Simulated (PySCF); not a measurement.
Ga$_{24}$N$_{24}$H$_{12}$: excited-state calculation

Ga$_{24}$N$_{24}$H$_{12}$ ((6,0) GaN nanotube piece), computed with TDDFT PBE/def2-SVP, vertical, gas phase, core orbitals frozen in the response (PySCF 2.14.0).

The geometry comes from this level: GFN2-xTB.

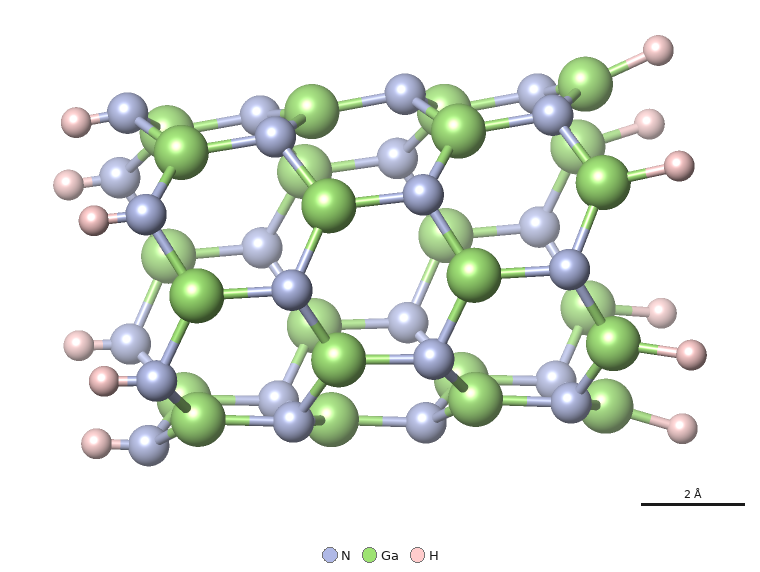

The structure (ball-and-stick view, seen at a tilt). Sticks mark near contacts. Bond lengths as drawn: Ga–H 1.57 Å, Ga–N 1.85 to 1.87 Å and H–N 1.02 Å.

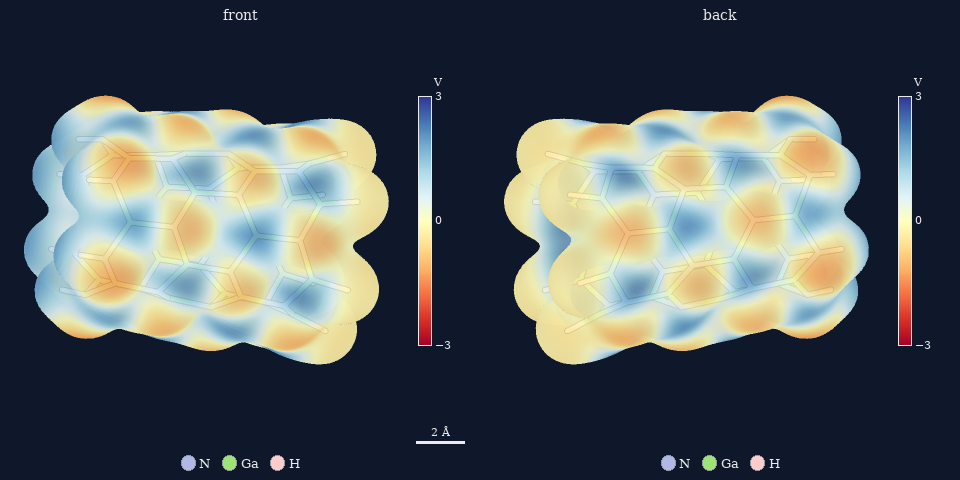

The molecular electrostatic potential painted on the density surface at 0.002 e/bohr³, seen at a tilt and from behind; red is negative and blue positive. Its dipole moment is 7.52 D.

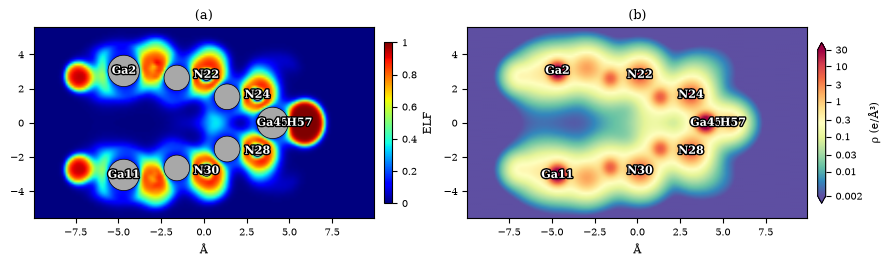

(a) ELF; (b) electron density on the plane of atoms N24, Ga45 and N28. Grey discs, where drawn, cover atomic cores. Atoms in the plane: Ga, N and H. Ga–H (1.57 Å): ρ at the midpoint is about 0.97 e/Å³, with its minimum of 0.75 e/Å³ about 0.9 Å from Ga; the ELF climbs to about 1 towards the hydrogen, as it does in any bond to H.

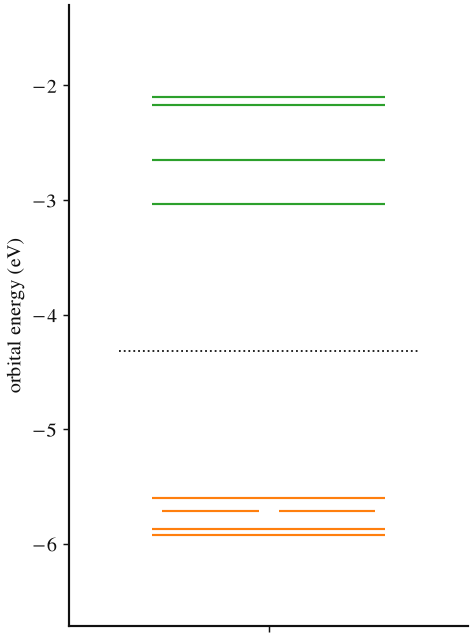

Orbital energies near the frontier; the dotted line parts filled from empty levels, and levels within 0.02 eV of each other stand side by side. Highest filled −5.60 eV, lowest empty −3.04 eV, 2.56 eV apart.

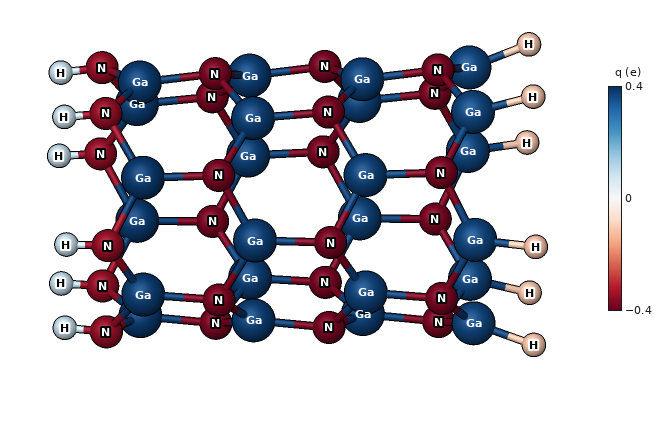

Hirshfeld charges, as the colour of each atom (ball-and-stick view, seen at a tilt). By element: N −0.38 to −0.35, Ga +0.37 to +0.38 and H −0.11 to +0.09 e.

These pictures come from the run below.

### The input
```
{"job": {"kind": "uv", "basis": "def2-SVP", "grid": 1, "kgrid": 0, "vcut": null, "nstates": 6, "ntriplets": 2, "tda": false, "delta": ["ip_vertical"], "pop": true, "xc": "PBE"}, "charge": 0, "multiplicity": 1}
N      2.812940     1.624585    -1.832148
Ga     2.633171     1.520425    -3.679391
N      1.641477     2.842142    -4.554849
N      0.000152     3.248119    -1.831774
Ga     0.000548     3.040741    -3.678901
N     -1.639390     2.840159    -4.555577
N     -2.808301     1.622458    -1.832637
Ga    -2.631406     1.519426    -3.679534
N     -3.279472    -0.000281    -4.555799
N     -2.813530    -1.624388    -1.832105
Ga    -2.633105    -1.520428    -3.679292
N     -1.640141    -2.841952    -4.553656
N     -0.000044    -3.246441    -1.831804
Ga     0.000363    -3.040180    -3.678648
N      1.639764    -2.840680    -4.555057
N      2.809230    -1.622264    -1.831498
Ga     2.632262    -1.520232    -3.678854
N      3.279745    -0.000388    -4.554725
Ga     3.039890     0.000943    -0.951544
N      2.837772     1.639027     3.614436
Ga     2.647451     1.527872     1.763773
N      1.618603     2.802797     0.889269
Ga     1.519735     2.632143    -0.952180
N      0.000508     3.269542     3.615131
Ga    -0.000752     3.053243     1.763618
N     -1.621168     2.808122     0.888929
Ga    -1.518618     2.632246    -0.951998
N     -2.837396     1.638309     3.614591
Ga    -2.645344     1.528689     1.763368
N     -3.237211     0.000366     0.889565
Ga    -3.037956    -0.000312    -0.952216
N     -2.833471    -1.635378     3.615021
Ga    -2.645133    -1.527318     1.764143
N     -1.622400    -2.808027     0.889880
Ga    -1.520381    -2.632905    -0.952085
N     -0.000980    -3.272823     3.616378
Ga    -0.001418    -3.053832     1.764456
N      1.617901    -2.801116     0.889438
Ga     1.517919    -2.630369    -0.951729
N      2.833149    -1.633627     3.615759
Ga     2.644875    -1.524604     1.764280
N      3.244103     0.001252     0.890198
Ga     3.176784     0.002404     4.426736
Ga     1.588928     2.749051     4.426649
Ga    -1.587632     2.747635     4.427518
Ga    -3.175230     0.000741     4.426072
Ga    -1.588210    -2.748730     4.427689
Ga     1.586102    -2.746989     4.427181
H      1.585180     2.744839    -5.569253
H     -1.582723     2.742894    -5.569932
H     -3.166869    -0.000992    -5.570175
H     -1.584377    -2.744945    -5.568022
H      1.584625    -2.744041    -5.569512
H      3.168461    -0.000462    -5.569180
H      3.732214     0.001470     5.892786
H      1.866084     3.231202     5.891733
H     -1.862435     3.226067     5.895059
H     -3.729415     0.001241     5.892365
H     -1.865705    -3.228658     5.892782
H      1.864182    -3.226888     5.892958
```

The first line tells a small driver script what to run in PySCF; the rest is the geometry in Å.

Launched with:
```bash
OMP_NUM_THREADS=8 python <driver script> task.json out
```

### Log
```
start: PBE on a coarse grid of 299254 points
cycle   1  E = -47500.8994598949  dE = -3.214e+00  |g| = 4.301e+00  |ddm| = 1.214e+01
cycle   2  E = -47486.3483957594  dE =  1.455e+01  |g| = 8.858e+00  |ddm| = 1.458e+01
cycle   3  E = -47503.1286610292  dE = -1.678e+01  |g| = 1.584e+00  |ddm| = 1.267e+01
cycle   4  E = -47503.7507145039  dE = -6.221e-01  |g| = 3.844e-01  |ddm| = 1.971e+00
cycle   5  E = -47503.7012796233  dE =  4.943e-02  |g| = 5.678e-01  |ddm| = 1.052e+00
cycle   6  E = -47503.7845719528  dE = -8.329e-02  |g| = 4.923e-02  |ddm| = 6.226e-01
cycle   7  E = -47503.7855863940  dE = -1.014e-03  |g| = 2.097e-02  |ddm| = 1.134e-01
cycle   8  E = -47503.7856677303  dE = -8.134e-05  |g| = 8.778e-03  |ddm| = 3.082e-02
final grid: 299254 points
cycle   9  E = -47503.7855660537  dE =  1.017e-04  |g| = 2.267e-02  |ddm| = 3.342e-02
cycle  10  E = -47503.7846445038  dE =  9.215e-04  |g| = 6.535e-02  |ddm| = 9.032e-02
cycle  11  E = -47503.7856719333  dE = -1.027e-03  |g| = 7.831e-03  |ddm| = 6.832e-02
cycle  12  E = -47503.7856892989  dE = -1.737e-05  |g| = 1.420e-03  |ddm| = 8.621e-03
cycle  13  E = -47503.7857020302  dE = -1.273e-05  |g| = 2.924e-04  |ddm| = 1.548e-03
cycle  14  E = -47503.7856977179  dE =  4.312e-06  |g| = 1.103e-04  |ddm| = 3.895e-04
cycle  15  E = -47503.7857049516  dE = -7.234e-06  |g| = 2.628e-05  |ddm| = 1.331e-04
converged SCF energy = -47503.7857049516

Static polarisability (au): isotropic 723.298, principal 638.941 639.233 891.718

Singlet excitations
state   eV       nm        f      main configurations
  1   2.5827    480.1   0.00000   H->L 1.00
  2   2.7034    458.6   0.00000   H-1->L 1.00
  3   2.7043    458.5   0.00000   H-2->L 1.00
  4   2.8652    432.7   0.00000   H-3->L 0.99
  5   2.9239    424.0   0.00000   H-4->L 0.99
  6   2.9389    421.9   0.00000   H-5->L 0.99

Triplet excitations (Tamm-Dancoff, eV): 2.5462 2.6489
```

### Key numbers

- outcome: converged
- total energy: −47503.785705 hartree
- HOMO: −5.60 eV
- LUMO: −3.04 eV
- dipole moment: 7.52 D
- mean polarisability: 723.30 a.u.
- lowest singlet excitation: 2.58 eV
- hardware: 8 CPU threads, shared host
- wall time: 4.4 min (CPU time 20 min)
- peak memory: 6.3 GiB

### Notes

Spin–orbit coupling is left out, which matters for the heavy atoms. Checks after the run noted: ip_vertical: open-shell SCF did not converge.

Hardware: 8 threads of Arm Neoverse V1. The machine was shared with other jobs.
